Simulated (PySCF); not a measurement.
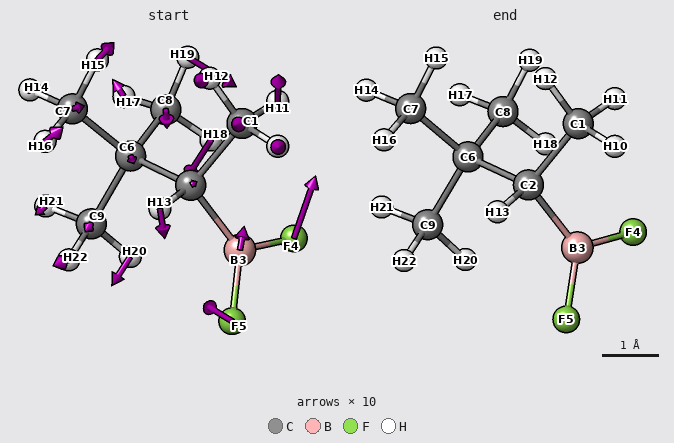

The structure of C$_{6}$H$_{13}$BF$_{2}$ before (left) and after (right) a relaxation, at one scale. The purple arrows give the displacements, 10 times their true length.

A ball-and-stick model, seen at a tilt.

The start comes from GFN2-xTB.

All numbers below come from PBE0-D3(BJ)/def2-SVP geometry optimisation, gas phase (PySCF). 

### What changed between the two?

The energy falls by 1.74 kcal/mol in 9 geometry steps. The largest force component goes from 0.58 to 0.011 eV/Å. F4 moves most after the best rigid fit: 0.13 Å. By element the largest moves are F 0.13 Å, H 0.12 Å, B 0.05 Å, C 0.05 Å. Some distances before and after: C2–B3 1.592 → 1.568 Å, C1–H10 1.088 → 1.101 Å, C2–H13 1.096 → 1.104 Å, C1–C2 1.538 → 1.531 Å. Bond angles that change, for instance: F4–B3–F5 113.0° → 115.5°. The run took about 4 core-minutes on a shared host.
